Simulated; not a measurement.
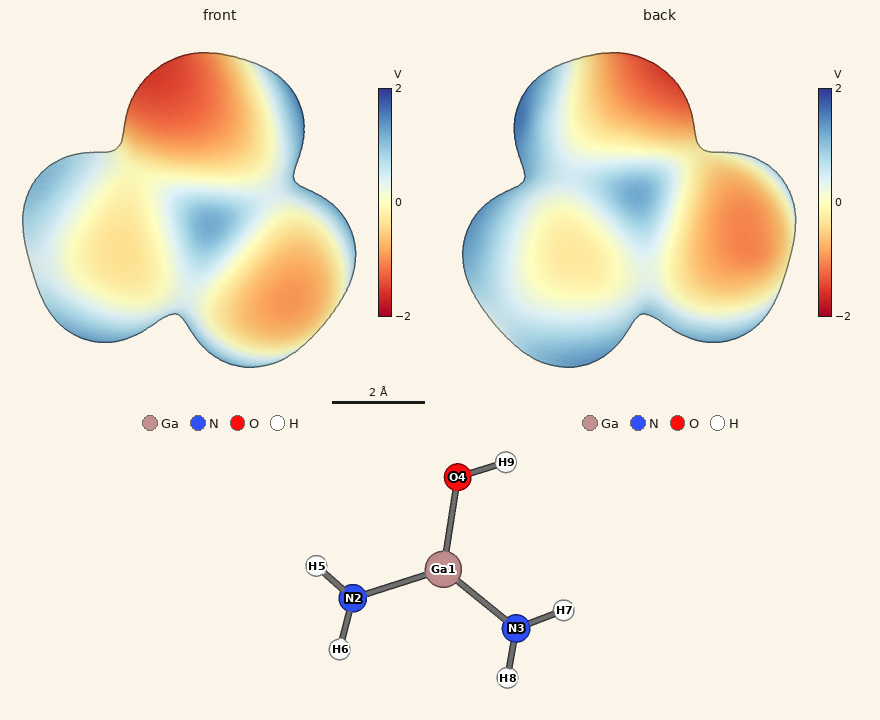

Figure 1: GaH₅N₂O (SMILES [NH2][Ga]([NH2])[OH]). The electrostatic potential painted on the density surface at 0.001 e/bohr³, seen from the front and from behind; the colour scale runs from red (negative) to blue (positive). The bare structure is drawn below in the same view.

Geometry: PBE0-D4/def2-SVP.

These are results of isolated molecule in a Gaussian basis; Kohn-Sham density functional theory, functional PBE0, not measurements.

```tsv
atom	x (Å)	y (Å)	z (Å)
Ga	0.2436	0.0047	0.0426
N	0.0374	1.5603	-0.8575
N	-1.1310	-1.1201	0.4224
O	1.9154	-0.3719	0.5510
H	0.7856	2.2424	-0.8621
H	-0.8642	2.0042	-0.9744
H	-0.9747	-2.0769	0.7137
H	-2.0278	-1.0285	-0.0386
H	2.0156	-1.2141	1.0028
```

### Describe the electrostatic potential map.

The most negative region (about −1.5 V, or −35 kcal/mol for a unit charge) lies over O4, the most positive (about +1.6 V, or +37 kcal/mol for a unit charge) over H9. O4 is a likely acceptor of a hydrogen bond.

Run time: the run behind this (9 atoms in its input) took 7.5 s of wall time on 2 threads of Intel Xeon Platinum 8259CL (Skylake/Cascade Lake). The host was shared, so the time is rough. The program was a development build.
